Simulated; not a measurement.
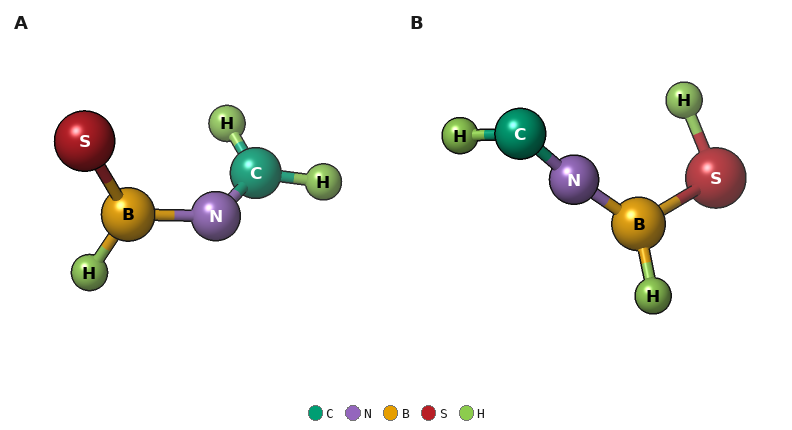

2 stationary structures of one formula. The species has charge −1 and is a spin singlet. Geometries: PBE0-D4/def2-TZVPD. Electronic energies: PBE-D4/def2-TZVPPD, without zero-point energy. No frequency run is at hand to confirm each as a minimum. Each is one conformer, not always the lowest.

Question: Which is lowest in energy, and by how much?

Answer: A is lowest (C1); B lies 135.7 kJ/mol above it (C1).

Cost: of two timed runs behind this (PBE-D4/def2-TZVPPD), the shorter needed 2.6 s of wall time and the longer 2.7 s, on 2 threads of Arm Neoverse V2. Shared hosts; development build.
